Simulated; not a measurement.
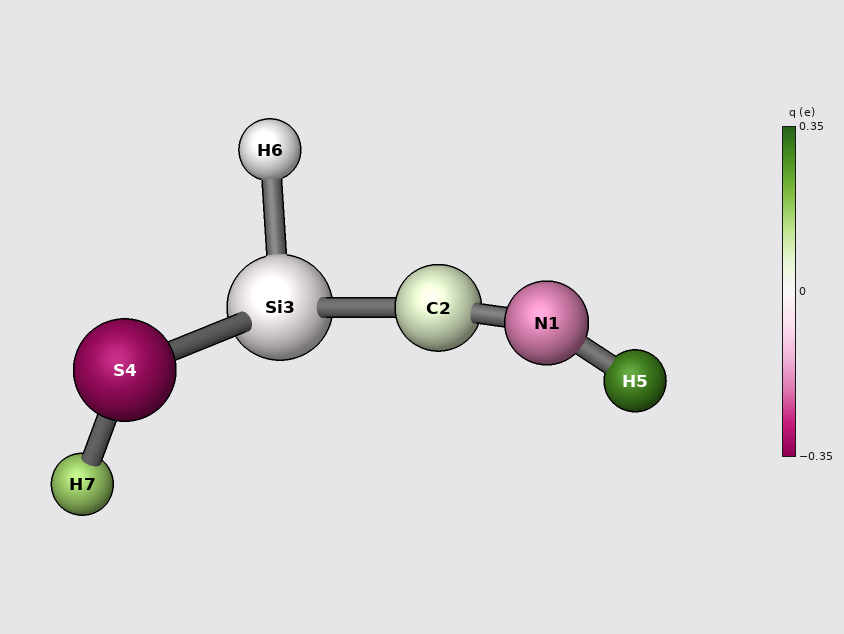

Atoms are coloured by their Mulliken charges. The geometry was computed by an optimisation with PBE0-D4/def2-TZVP. No frequency run is at hand to confirm it as a minimum. Properties computed with RKS PBE0-D4/def2-TZVP.

Which atom carries the highest charge (most positive or least negative)?

Answer. H5 (0.30 e).

And the lowest?

Answer. S4 (−0.32 e).

List the Mulliken charges.

```json
{"atom": "N1", "value (e)": "−0.19"}
{"atom": "C2", "value (e)": "0.07"}
{"atom": "Si3", "value (e)": "−0.02"}
{"atom": "S4", "value (e)": "−0.32"}
{"atom": "H5", "value (e)": "0.30"}
{"atom": "H6", "value (e)": "0.00"}
{"atom": "H7", "value (e)": "0.17"}
```

Mulliken values depend strongly on the basis set and can even reverse the polarity of a bond.

The PBE0-D4/def2-TZVP run behind this (7 atoms in its input) took 55 s of wall time on 2 threads of Arm Neoverse V1. The host was shared, so the time is rough. The program was a development build.
